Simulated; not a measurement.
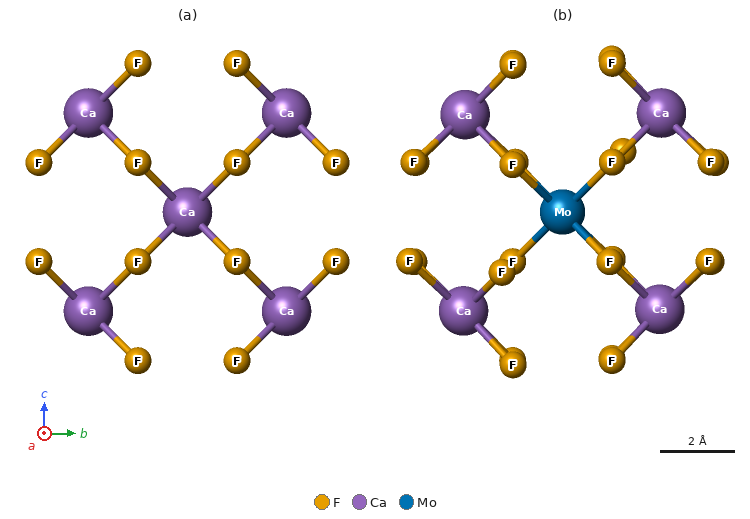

Left: perfect CaF2. Right: the same region with one point defect, after relaxing the atoms in a supercell of 96 sites. A ball-and-stick model of the atoms within 4.6 Å of one point, in a slice 5.0 Å thick across the line of sight, seen along the a axis.

Method: DFT, PBEsol, PAW, plane waves. (plane-wave cutoff 420 eV; k-point mesh 1 × 1 × 1; mesh shifted by (0.25, 0.25, 0.25); collinear spin) Fermi-Dirac smearing of 0.01 eV. A uniform background neutralises the charged cell. The axes drawn are those of the host's conventional cell.

Q: Which defect is it?

A: A calcium atom is replaced by molybdenum.

The charge state of the cell is −1.

Q: How does the lattice respond?

A: In the host the Ca atom has 8 F at 2.35 Å; the Mo atom ends with 6 F at 2.32 Å. Of the host's atoms, a fluorine atom moves furthest from its site, by 0.52 Å. The cell's net moment is 1.00 μB.

Limits of the set-up: the cell is charged, on a uniform background, and energies carry no finite-size correction.

Timing: the PBEsol relaxation behind this (96 atoms in its input) took 13 s (wall time) on one NVIDIA GB200 GPU, with 8 threads of Arm Neoverse V2. The machine was shared, and the program was a development build.
